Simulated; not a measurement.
# CuPd2F: one candidate of a structure search, part 2 of 3

The task: take a trial cell of CuPd2F to zero force and stress.

DFT PBE, scalar-relativistic, plane waves, PAW. Earlier steps stand in the parts before.

## (3) A loose first relaxation

Input file input.yaml:

```yaml
crystal:
  lattice:
    - [3.31310878, 0.0, 0.0]
    - [-1.65655439, 2.86923637, 0.0]
    - [0.0, 0.0, 3.73387284]
  atoms:
    - { symbol: Cu, position: [0.0, 0.0, 0.5], spin: 1.0 }
    - { symbol: Pd, position: [0.33333333, 0.66666667, 0.0] }
    - { symbol: Pd, position: [0.66666667, 0.33333333, 0.0] }
    - { symbol: F, position: [0.0, 0.0, 0.0] }
basis:
  ecutwfc: 420
kpoints:
  mp_grid: { grid: [6, 6, 6] }
hamiltonian:
  xc: pbe
scf:
  occupations: { method: gaussian, width: 0.1 }
  lower_state_search: "off"
output:
  forces: true
  stress: true
  eigenvalues: true
  populations: true
magnetization:
  spin_polarized: true
relax:
  adjacent_minimum: "off"
  f_tol: 0.04
  max_steps: 70
  cell: { stress_tol: 0.4 }
```

Run with:

```console
> dft run input.yaml --threads 1 --pin off --max-ram 2560MiB --backend cpu --events-out ev --progress --plain --runs-dir out
```

Output:

```text
Warning: RAYON_NUM_THREADS=1 ignored (pool sized by the plan → 1); use --threads N
Engine: dft, x86_64-unknown-linux-gnu
Pseudopotentials: kind: paw
Pseudopotential: Cu, paw, valence charge 19, recommended cutoff 420 eV (normal), Cu.paw
Pseudopotential: Pd, paw, valence charge 18, recommended cutoff 420 eV (normal), Pd.paw
Pseudopotential: F, paw, valence charge 7, recommended cutoff 420 eV (normal), F.paw
Functional definition: PBE
  parameter kappa = 0.804
  parameter beta = 0.06672455060314922
  exchange = pbe_x(kappa = kappa, mu = beta*pi^2/3)
  correlation = pbe_c(beta = beta)
Crystal: 4 atoms, lattice volume = 35.495 Å³
Basis set: ecut = 420 eV, 709 PW (Γ), exchange–correlation on 48×48×50 points (8 copies of the dense FFT grid, shifted against one another)
Bands: 38, of which v1, the nominal top of the filled ones, is band 31 counted from 1 (30 counted from 0)
Symmetry: 24 space group operations
Space group: P6/mmm (ITA 191), of the structure as read, at distance tolerance 3.3e-5 Å
Magnetic group: BNS 191.233 (UNI 1463), of the structure as read, at distance tolerance 3.3e-5 Å
k-points: 28 of 216
Non-local potential: Cu, projectors of the file, l = 0: 3, l = 1: 2, l = 2: 3, l = 3: 1
Non-local potential: Pd, projectors of the file, l = 0: 2, l = 1: 2, l = 2: 2, l = 3: 1
Non-local potential: F, projectors of the file, l = 0: 2, l = 1: 2, l = 2: 1
PAW form: soft (Blöchl's): semilocal exchange-correlation on the pseudo side does not see the compensation charge
PAW one-centre angular grid: Cu, 590 points (default); XC on 64 Gauss nodes
PAW one-centre angular grid: Pd, 590 points (default); XC on 64 Gauss nodes
PAW one-centre angular grid: F, 110 points (default); XC on 64 Gauss nodes
Initial density: superposition of atomic densities (chi_scale 0.1, normalization cell, long waves kept (reshape's long-wave potential 0.08 eV rms))
Starting moments: Σ|m| = 1 μB on 1 of 4 sites
Initial wavefunctions: pseudopotential atomic-orbital guess
Functional: x = pbe(κ = 0.804, μ = 0.2195149727645171), c = pbe(β = 0.06672455060314922)
SCF iter   1: F=—  HF=-21363.299182 eV  |F-HF|=—  |Δ(HF+E_count)|=         —  Δρ=2.12e-1 (↑1.08e-1 ↓2.12e-1)  dr2=4.44e1  dr2_m=2.08e0  M=0.013 μB ∫|m|=0.066 μB  β_m=0.30  ethr=3.10e-3  ⟨swp⟩=5.7  Hψ=7763  notcnv=0  defer=2
preconditioner: auto → Kerker (q_TF=auto, 2.994 Å⁻¹)  [metal: Δε(μ)=0.083 eV  Ē_g=15.095 eV  σ=0.100 eV  W_gap=0.42  n_scr=20 (ndim 8)  ℏωp=38.4 eV  f_vac=0.003  D(μ)=0.30/eV (n_scr^D=0)]
spin=Collinear: Kerker preconditioning applied to the charge; magnetization (m = ρ↑ − ρ↓) channel mixes plain (no charge-response kernel on spin).
SCF iter   2: F=—  HF=-21356.557248 eV  |F-HF|=—  |Δ(HF+E_count)|=    6.74e0  Δρ=1.16e-1 (↑6.63e-2 ↓1.16e-1)  dr2=1.82e1  dr2_m=1.01e0  M=0.019 μB ∫|m|=0.056 μB  β_m=0.30  ethr=3.10e-3  ⟨swp⟩=3.0  Hψ=4784  notcnv=0  defer=113
SCF iter   3: F=—  HF=-21352.797022 eV  |F-HF|=—  |Δ(HF+E_count)|=    3.76e0  Δρ=6.55e-2 (↑6.55e-2 ↓4.56e-2)  dr2=2.17e0  dr2_m=4.63e-1  M=0.052 μB ∫|m|=0.067 μB  β_m=0.30  ethr=3.10e-3  ⟨swp⟩=3.1  Hψ=4074  notcnv=0  defer=120
SCF iter   4: F=—  HF=-21352.387249 eV  |F-HF|=—  |Δ(HF+E_count)|=   4.10e-1  Δρ=4.68e-2 (↑1.93e-2 ↓4.68e-2)  dr2=9.84e-1  dr2_m=2.59e-1  M=0.034 μB ∫|m|=0.043 μB  β_m=0.30  ethr=3.10e-3  ⟨swp⟩=2.6  Hψ=4674  notcnv=0  defer=98
SCF iter   5: F=—  HF=-21352.885485 eV  |F-HF|=—  |Δ(HF+E_count)|=   4.98e-1  Δρ=9.65e-2 (↑9.65e-2 ↓6.49e-2)  dr2=7.24e0  dr2_m=9.62e-2  M=0.042 μB ∫|m|=0.083 μB  β_m=0.30  ethr=1.59e-3  ⟨swp⟩=3.7  Hψ=4684  notcnv=0  defer=94
SCF iter   6: F=—  HF=-21352.199395 eV  |F-HF|=—  |Δ(HF+E_count)|=   6.86e-1  Δρ=2.86e-2 (↑2.86e-2 ↓8.50e-3)  dr2=2.74e-1  dr2_m=6.04e-2  M=0.043 μB ∫|m|=0.057 μB  β_m=0.30  ethr=1.59e-3  ⟨swp⟩=2.9  Hψ=3443  notcnv=0  defer=94
SCF iter   7: F=—  HF=-21352.204660 eV  |F-HF|=—  |Δ(HF+E_count)|=   5.27e-3  Δρ=3.24e-2 (↑3.24e-2 ↓1.37e-2)  dr2=5.87e-1  dr2_m=3.39e-2  M=0.038 μB ∫|m|=0.047 μB  β_m=0.30  ethr=4.42e-4  ⟨swp⟩=2.0  Hψ=2842  notcnv=0  defer=92
Mixer restart at iter 7: flushing history
spin-set hold released at iteration 7 (site moments contracting): the magnetisation degrees of freedom join the quasi-Newton model from the next iteration; the mixer history was flushed
SCF iter   8: F=—  HF=-21352.157799 eV  |F-HF|=—  |Δ(HF+E_count)|=   4.69e-2  Δρ=1.16e-2 (↑9.04e-3 ↓1.16e-2)  dr2=1.64e-2  dr2_m=2.76e-2  M=0.010 μB ∫|m|=0.026 μB  β_m=0.32  ethr=4.42e-4  ⟨swp⟩=2.0  Hψ=2833  notcnv=0  defer=92
SCF iter   9: F=—  HF=-21352.143451 eV  |F-HF|=—  |Δ(HF+E_count)|=   1.43e-2  Δρ=1.12e-2 (↑1.12e-2 ↓3.69e-3)  dr2=3.77e-2  dr2_m=1.30e-2  M=0.014 μB ∫|m|=0.026 μB  β_m=0.44  ethr=2.64e-5  ⟨swp⟩=2.2  Hψ=4586  notcnv=0  defer=92
SCF iter  10: F=—  HF=-21352.138120 eV  |F-HF|=—  |Δ(HF+E_count)|=   5.33e-3  Δρ=3.76e-3 (↑1.44e-3 ↓3.76e-3)  dr2=3.37e-3  dr2_m=1.13e-3  M=0.001 μB ∫|m|=0.008 μB  β_m=0.61  ethr=2.64e-5  ⟨swp⟩=2.1  Hψ=3071  notcnv=0  defer=92
SCF iter  11: F=—  HF=-21352.141260 eV  |F-HF|=—  |Δ(HF+E_count)|=   3.14e-3  Δρ=2.67e-3 (↑1.84e-3 ↓2.67e-3)  dr2=5.08e-3  dr2_m=6.53e-5  M=-0.000 μB ∫|m|=0.002 μB  β_m=0.81  ethr=5.43e-6  ⟨swp⟩=2.0  Hψ=3650  notcnv=0  defer=92
SCF iter  12: F=—  HF=-21352.140992 eV  |F-HF|=—  |Δ(HF+E_count)|=   2.68e-4  Δρ=1.05e-3 (↑8.26e-4 ↓1.05e-3)  dr2=1.33e-3  dr2_m=6.33e-6  M=0.000 μB ∫|m|=0.000 μB  β_m=0.80  ethr=5.43e-6  ⟨swp⟩=1.0  Hψ=2088  notcnv=0  defer=92
SCF iter  13: F=—  HF=-21352.140793 eV  |F-HF|=—  |Δ(HF+E_count)|=   1.99e-4  Δρ=3.55e-4 (↑3.23e-4 ↓3.55e-4)  dr2=2.60e-4  dr2_m=3.02e-7  M=-0.000 μB ∫|m|=0.000 μB  β_m=0.90  ethr=2.14e-6  ⟨swp⟩=1.6  Hψ=2156  notcnv=0  defer=92
SCF iter  14: F=—  HF=-21352.140738 eV  |F-HF|=—  |Δ(HF+E_count)|=   5.50e-5  Δρ=6.29e-5 (↑5.53e-5 ↓6.29e-5)  dr2=6.22e-6  dr2_m=4.56e-7  M=-0.000 μB ∫|m|=0.000 μB  β_m=0.95  ethr=4.19e-7  ⟨swp⟩=1.8  Hψ=2460  notcnv=0  defer=92
SCF iter  15: F=—  HF=-21352.140893 eV  |F-HF|=—  |Δ(HF+E_count)|=   1.55e-4  Δρ=3.14e-5 (↑3.14e-5 ↓3.08e-5)  dr2=6.24e-7  dr2_m=2.11e-9  M=-0.000 μB ∫|m|=0.000 μB  β_m=0.88  ethr=1.00e-8  ⟨swp⟩=2.0  Hψ=3143  notcnv=0  defer=92
iter 16 did not close the SCF: its close was put off for a magnetic moment that had not settled (scf_convergence_deferred on its scf_iter line)
SCF iter  16: F=-21352.140892 eV  HF=-21352.140892 eV  |F-HF|=4.56e-8  |Δ(HF+E_count)|=   1.35e-7  Δρ=7.37e-6 (↑6.03e-6 ↓7.37e-6)  dr2=6.11e-8  dr2_m=6.06e-10  M=0.000 μB ∫|m|=0.000 μB  β_m=0.87  ethr=1.61e-10  ⟨swp⟩=10.2  Hψ=11075  notcnv=0
iter 17 did not close the SCF: its close was put off for a magnetic moment that had not settled (scf_convergence_deferred on its scf_iter line)
SCF iter  17: F=-21352.140892 eV  HF=-21352.140892 eV  |F-HF|=3.67e-10  |Δ(HF+E_count)|=   1.31e-8  Δρ=1.69e-6 (↑1.69e-6 ↓1.24e-6)  dr2=1.11e-9  dr2_m=1.72e-10  M=0.000 μB ∫|m|=0.000 μB  β_m=0.89  ethr=9.86e-11  ⟨swp⟩=2.1  Hψ=7160  notcnv=0
SCF iter  18: F=-21352.140892 eV  HF=-21352.140892 eV  |F-HF|=1.95e-9  |Δ(HF+E_count)|=  5.82e-10  Δρ=1.16e-6 (↑9.86e-7 ↓1.16e-6)  dr2=1.41e-9  dr2_m=3.79e-12  M=0.000 μB ∫|m|=0.000 μB  ethr=1.78e-12  ⟨swp⟩=1.2  Hψ=6197  notcnv=0
WARN: the starting moments were not kept: the SCF closed with an absolute magnetisation of 1.6e-6 μB, where they sum to 1 μB in size (1 site). That is at most 0.1 of that sum. Measured as dr2_m measures the in/out step, that magnetisation stands 8.6e-13 eV from none, at or under the dr2_threshold of 1.0e-7 eV: it is no larger than a step whose dr2_m would equal this threshold. The system may hold no moment; this SCF shows only that its start led to no more than that. To try another start: raise the starting moments (crystal.atoms[].spin, magnetization.per_species, magnetization.initial_magnetization, or on a non-collinear deck that types none of these the spinor_matrix: blocks that start its atoms; where the total moment is fixed, keep their sum and leave initial_magnetization as it is; typed ones take the place of any that the run laid by itself, positive ones on a crystal's lanthanoids without a Hubbard term where scf.initial_density.shell_occupations: [] is typed) or, if the notice of its spin-set hold's release reads "site moments contracting" or "site moments show no strong build", lengthen the hold (scf.mixing.spin_hold: { on: { confirm: 4 } }). Each may lead to a state that holds a moment. A second SCF, from the converged charge density, with the starting moments and any scf.initial_density.shell_occupations laid on it anew, would have followed, and was not run: the deck does not ask for one (magnetization.retry_lost_moments is false, the default). To let it run, set magnetization.retry_lost_moments: true and run the deck again, where that key's refused combinations let it; where memory then withholds it, that run's warning says so.
SCF 1 converged in 18 iterations: F = -21352.140892 eV  dr2 = 1.41e-9
relax step   1: F+E_penalty+E_count = -21352.14089247 eV  Δ(F+E_penalty+E_count) = +0.000e0 eV  max|allowed force component| = 7.401e-17 eV/Å  Δτ_max = 0.0000 Å  P = +358.359 GPa  Ω = 35.495 Å³  (18 SCF iters, dr2 threshold 1.00e-7 eV, accepted)
[... from here on, the SCF cycles and remarks between the steps are left out ...]
relax step   2: F+E_penalty+E_count = -21360.96429732 eV  Δ(F+E_penalty+E_count) = -8.823e0 eV  max|allowed force component| = 8.327e-17 eV/Å  Δτ_max = 0.0000 Å  P = +225.932 GPa  Ω = 39.458 Å³  energy of the carried Pulay correction = -1.516e-2 eV  (10 SCF iters, dr2 threshold 4.00e-7 eV, accepted)
relax step   3: F+E_penalty+E_count = -21366.78549002 eV  Δ(F+E_penalty+E_count) = -5.821e0 eV  max|allowed force component| = 3.701e-17 eV/Å  Δτ_max = 0.0000 Å  P = +136.802 GPa  Ω = 43.671 Å³  energy of the carried Pulay correction = -2.970e-2 eV  (10 SCF iters, dr2 threshold 4.00e-7 eV, accepted)
relax step   4: F+E_penalty+E_count = -21370.37909670 eV  Δ(F+E_penalty+E_count) = -3.594e0 eV  max|allowed force component| = 2.776e-17 eV/Å  Δτ_max = 0.0000 Å  P = +74.689 GPa  Ω = 48.150 Å³  energy of the carried Pulay correction = -4.366e-2 eV  (12 SCF iters, dr2 threshold 4.00e-7 eV, accepted)
relax step   5: F+E_penalty+E_count = -21372.23940317 eV  Δ(F+E_penalty+E_count) = -1.860e0 eV  max|allowed force component| = 1.388e-17 eV/Å  Δτ_max = 0.0000 Å  P = +29.141 GPa  Ω = 52.383 Å³  energy of the carried Pulay correction = -5.603e-2 eV  (13 SCF iters, dr2 threshold 4.00e-7 eV, accepted)
relax step   6: F+E_penalty+E_count = -21372.62020552 eV  Δ(F+E_penalty+E_count) = -3.808e-1 eV  max|allowed force component| = 1.850e-17 eV/Å  Δτ_max = 0.0000 Å  P = -7.781 GPa  Ω = 56.216 Å³  energy of the carried Pulay correction = -6.668e-2 eV  (13 SCF iters, dr2 threshold 4.00e-7 eV, accepted)
relax step   7: F+E_penalty+E_count = -21372.64978981 eV  Δ(F+E_penalty+E_count) = -2.958e-2 eV  max|allowed force component| = 1.850e-17 eV/Å  Δτ_max = 0.0000 Å  P = -0.342 GPa  Ω = 55.367 Å³  energy of the carried Pulay correction = -6.445e-2 eV  (9 SCF iters, dr2 threshold 4.00e-7 eV, accepted)
relax step   8: F+E_penalty+E_count = -21372.65017392 eV  Δ(F+E_penalty+E_count) = -3.841e-4 eV  max|allowed force component| = 3.701e-17 eV/Å  Δτ_max = 0.0000 Å  P = -0.166 GPa  Ω = 55.306 Å³  energy of the carried Pulay correction = -6.433e-2 eV  (6 SCF iters, dr2 threshold 4.00e-7 eV, accepted)
relax step   9: F+E_penalty+E_count = -21372.65050541 eV  Δ(F+E_penalty+E_count) = -3.315e-4 eV  max|allowed force component| = 3.238e-17 eV/Å  Δτ_max = 0.0000 Å  P = +0.010 GPa  Ω = 55.215 Å³  energy of the carried Pulay correction = -6.417e-2 eV  (6 SCF iters, dr2 threshold 4.00e-7 eV, accepted)
relax step  10: F+E_penalty+E_count = -21374.09652677 eV  Δ(F+E_penalty+E_count) = -1.446e0 eV  max|allowed force component| = 3.238e-17 eV/Å  Δτ_max = 0.0000 Å  P = +31.264 GPa  Ω = 55.215 Å³  stress off target by 4.22e1 GPa  SCF on the basis re-selected at this cell (its energy is not comparable with the rows above)  (12 SCF iters)
relax step  11: F+E_penalty+E_count = -21374.83045416 eV  Δ(F+E_penalty+E_count) = -7.339e-1 eV  max|allowed force component| = 9.252e-18 eV/Å  Δτ_max = 0.0000 Å  P = +17.859 GPa  Ω = 58.683 Å³  energy of the carried Pulay correction = -8.767e-3 eV  (12 SCF iters, dr2 threshold 4.00e-7 eV, accepted)
relax step  12: F+E_penalty+E_count = -21375.28057696 eV  Δ(F+E_penalty+E_count) = -4.501e-1 eV  max|allowed force component| = 1.735e-18 eV/Å  Δτ_max = 0.0000 Å  P = +6.575 GPa  Ω = 62.962 Å³  energy of the carried Pulay correction = -2.569e-2 eV  (13 SCF iters, dr2 threshold 4.00e-7 eV, accepted)
relax step  13: F+E_penalty+E_count = -21375.38543418 eV  Δ(F+E_penalty+E_count) = -1.049e-1 eV  max|allowed force component| = 7.228e-18 eV/Å  Δτ_max = 0.0000 Å  P = +1.230 GPa  Ω = 65.507 Å³  energy of the carried Pulay correction = -3.612e-2 eV  (11 SCF iters, dr2 threshold 4.00e-7 eV, accepted)
relax step  14: F+E_penalty+E_count = -21375.38982110 eV  Δ(F+E_penalty+E_count) = -4.387e-3 eV  max|allowed force component| = 9.830e-18 eV/Å  Δτ_max = 0.0000 Å  P = +0.095 GPa  Ω = 66.074 Å³  energy of the carried Pulay correction = -3.842e-2 eV  (9 SCF iters, dr2 threshold 4.00e-7 eV, accepted)
relax step  15: F+E_penalty+E_count = -21375.47925441 eV  Δ(F+E_penalty+E_count) = -8.943e-2 eV  max|allowed force component| = 9.252e-18 eV/Å  Δτ_max = 0.0000 Å  P = +1.869 GPa  Ω = 66.074 Å³  stress off target by 2.71e0 GPa  SCF on the basis re-selected at this cell (its energy is not comparable with the rows above)  (10 SCF iters)
relax step  16: F+E_penalty+E_count = -21375.49202341 eV  Δ(F+E_penalty+E_count) = -1.277e-2 eV  max|allowed force component| = 1.648e-17 eV/Å  Δτ_max = 0.0000 Å  P = +0.725 GPa  Ω = 67.032 Å³  energy of the carried Pulay correction = -1.701e-3 eV  (9 SCF iters, dr2 threshold 4.00e-7 eV, accepted)
relax step  17: F+E_penalty+E_count = -21375.49248159 eV  Δ(F+E_penalty+E_count) = -4.582e-4 eV  max|allowed force component| = 6.939e-18 eV/Å  Δτ_max = 0.0000 Å  P = -0.111 GPa  Ω = 67.769 Å³  energy of the carried Pulay correction = -3.042e-3 eV  (9 SCF iters, dr2 threshold 4.00e-7 eV, accepted)
relax step  18: F+E_penalty+E_count = -21375.49561180 eV  Δ(F+E_penalty+E_count) = -3.130e-3 eV  max|allowed force component| = 1.272e-17 eV/Å  Δτ_max = 0.0000 Å  P = -0.108 GPa  Ω = 67.769 Å³  stress off target by 3.44e-1 GPa  SCF on the basis re-selected at this cell (its energy is not comparable with the rows above)  (7 SCF iters)
basis re-selected at this cell: Δ(F+E_penalty+E_count) = -3.130e-3 eV, ΔP = +0.003 GPa vs the last step (what re-selecting the basis moved, of the pressure what is left beyond the Pulay correction that the steps carried, after the strain that the cell walked since its last selection, with what the two solves' SCF thresholds leave and, on support functions, any second-order correction that the steps lacked; it is no measure of the basis error at this ecutwfc). This SCF's stress stands 3.44e-1 GPa from its target on what of the cell is left free (relax.cell.stress_tol is 4.00e-1 GPa) and its largest allowed force component is 1.27e-17 eV/Å (relax.f_tol is 4.00e-2 eV/Å): within both
SCF converged after 7 iterations
Magnetization: 0.0000 μB (31.0000 up, 31.0000 down)
Absolute magnetization: 0.0000 μB (∫|ρ↑−ρ↓|, with the PAW one-centre terms)
Spin contamination: 0.0000 ħ² per cell (⟨S²⟩ above its minimum at these occupations)
Per-site moments (μB) at R_I (Å): [(2.10235526013184e-8, 0.7609994221407097), (2.0733818478360275e-5, 1.0967746382922725), (2.0733818478458253e-5, 1.0967746382922723), (1.746985772857987e-7, 0.7609994221407097)]
Free energy (F): -21375.495612 eV
Harris-Foulkes:  -21375.495612 eV  (|F-HF|=2.34e-9)
Internal energy: -21375.472774 eV  (E = F + TS)
E sigma→0 (E₀):  -21375.484193 eV
Entropy (-TS):   -0.022837 eV (-5.709 meV/atom)
Fermi energy:    10.887378 eV
--- Per-component energies (eV) ---
  E_band       = -1019.271460
  E_kinetic    = 1532.990464
  E_local      = -10384.017519  (includes V_loc(G=0)·N_el)
  E_nonlocal   = 913.967332
  E_hartree    = 4373.158875
  E_xc         = -499.745042
  E_vxc        = -631.509016  (∫ρ·V_xc dr)
  E_paw        = -9375.715166  (= ΣΔE_a)
  E_vpaw       = -1197.024938  (= ΣTr[D̂ρ^β])
  E_aug_tail   = 0.002607  (compensation charges beyond the density's cutoff)
  E_ewald      = -7936.114328
  E_smearing   = -0.022837  (= −TS)
  E_closure    = -0.000000  (closes the sum)
  Σ components = -21375.495612   (vs F -21375.495612, Δ=0.00e0)
--- Forces (eV/Å), atoms counted from 1 ---
  atom   1  Cu    -0.00000000     0.00000000     0.00000000
  atom   2  Pd     0.00000000    -0.00000000    -0.00000000
  atom   3  Pd    -0.00000000     0.00000000     0.00000000
  atom   4  F      0.00000000    -0.00000000     0.00000000
  max |Σ_I F_I| component: 4.63e-18 eV/Å
--- Stress (GPa, compression-positive) ---
        0.009353       0.000000      -0.000000
        0.000000       0.009353      -0.000000
       -0.000000      -0.000000      -0.343754
  P = ⅓ Tr σ = -0.1083 GPa (-1.083 kbar)
--- Band table (eV; the first three rows and the last of 56) ---
  k-point 0 ↑: bands = ["-100.7708", "-72.2471", "-72.2028", "-58.4004", "-58.0674", "-58.0674", "-38.2273", "-38.2273", "-38.0144", "-38.0144", "-37.7558", "-37.7101", "-14.0900", "3.7432", "4.3271", "4.3271", "6.7847", "8.5635", "8.8396", "8.8396", "8.8729", "8.8729", "9.2402", "9.2402", "9.2499", "9.2499", "9.7651", "10.0404", "10.1261", "10.1261", "10.5767", "10.5767", "17.1406", "17.1406", "17.3620", "18.2796", "18.2796", "18.5147"]
[... 3 lines left out ...]
--- Relaxed structure (15 steps of the walk, 15 accepted, 3 SCFs on fresh bases) ---
  F+E_penalty+E_count = -21375.49561180 eV   max|allowed force component| = 1.272e-17 eV/Å   (the final SCF, on the basis selected at the relaxed cell)
  cell:  # Å, volume = 67.7687 Å³
    - [4.605259146606531, 0.0, 0.0]
    - [-2.3026295733032653, 3.9882714119719, 0.0]
    - [0.0, 0.0, 3.689694167954957]
  atoms:
    - { symbol: Cu, position: [-2.3273480463841259e-35, 1.3822631051091904e-34, 0.5000000000000001] }
    - { symbol: Pd, position: [0.3333333333333333, 0.6666666666666666, 0.0] }
    - { symbol: Pd, position: [0.6666666666666666, 0.3333333333333333, 0.0] }
    - { symbol: F, position: [-1.6958487886349965e-34, -1.2590833030178136e-34, 0.0] }
--- Löwdin populations: 4 sites ---
  site symbol       q [e]    m [muB]
     0     Cu     18.7227     0.0000
     1     Pd     17.4858     0.0000
     2     Pd     17.4858     0.0000
     3      F      7.6433     0.0000
  spilling = 0.010686 (of n_electrons = 62.000000)
```

Run time: 90 s. Hardware: 1 thread of Intel Xeon Platinum 8375C at 2.90GHz (Ice Lake), shared host; peak memory 0.49 GiB.

Step by step:

| step | energy from step 1 (eV/cell) | largest force component (eV/Å) | pressure (GPa) | volume (Å³) |
| --- | --- | --- | --- | --- |
| 1 | 0.0000 | 0.0000 | 358.36 | 35.49 |
| 2 | -8.8234 | 0.0000 | 225.93 | 39.46 |
| 3 | -14.6446 | 0.0000 | 136.80 | 43.67 |
| 4 | -18.2382 | 0.0000 | 74.69 | 48.15 |
| 5 | -20.0985 | 0.0000 | 29.14 | 52.38 |
| 6 | -20.4793 | 0.0000 | -7.78 | 56.22 |
| 7 | -20.5089 | 0.0000 | -0.34 | 55.37 |
| 8 | -20.5093 | 0.0000 | -0.17 | 55.31 |
| 9 | -20.5096 | 0.0000 | 0.01 | 55.21 |
| 10 | -21.9556 | 0.0000 | 31.26 | 55.21 |
| 11 | -22.6896 | 0.0000 | 17.86 | 58.68 |
| 12 | -23.1397 | 0.0000 | 6.57 | 62.96 |
| 13 | -23.2445 | 0.0000 | 1.23 | 65.51 |
| 14 | -23.2489 | 0.0000 | 0.09 | 66.07 |
| 15 | -23.3384 | 0.0000 | 1.87 | 66.07 |
| 16 | -23.3511 | 0.0000 | 0.73 | 67.03 |
| 17 | -23.3516 | 0.0000 | -0.11 | 67.77 |
| 18 | -23.3547 | 0.0000 | -0.11 | 67.77 |

Step 1 is the start. Steps 10, 15, 18 each repeat the geometry before them on a plane-wave basis chosen anew, so the energy can jump there without any move.

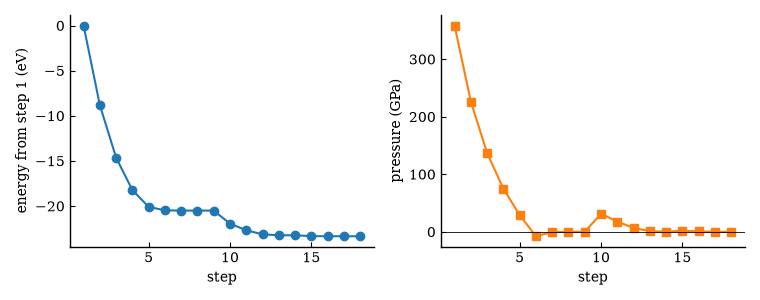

Energy and pressure along the relaxation.

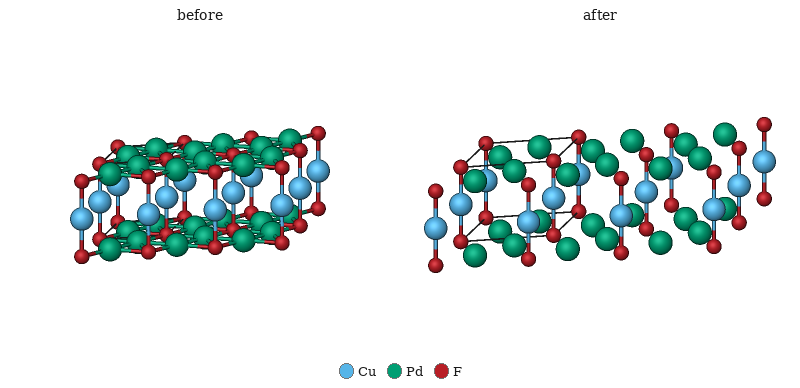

Before and after, at one scale.

|  | before | after | change |
| --- | --- | --- | --- |
| a (Å) | 3.313 | 4.605 | +39.0 % |
| b (Å) | 3.313 | 4.605 | +39.0 % |
| c (Å) | 3.734 | 3.690 | -1.2 % |
| volume (Å³/atom) | 8.87 | 16.94 | +90.9 % |
| shortest distance (Å) | 1.867 | 1.845 | -1.2 % |
| space group (0.01 Å) | P6/mmm | P6/mmm | same |

Forces and stress were held to the start's 24 operations: a distortion of lower symmetry was not tested.

Per atom:

| atom | Löwdin electrons |
| --- | --- |
| Cu1 | 18.72 |
| Pd2 | 17.49 |
| Pd3 | 17.49 |
| F4 | 7.64 |

The Löwdin counts miss 0.66 of the 62 electrons, which the atomic orbitals do not span, so they are no charges.

(Continued in part 3 of 3.)
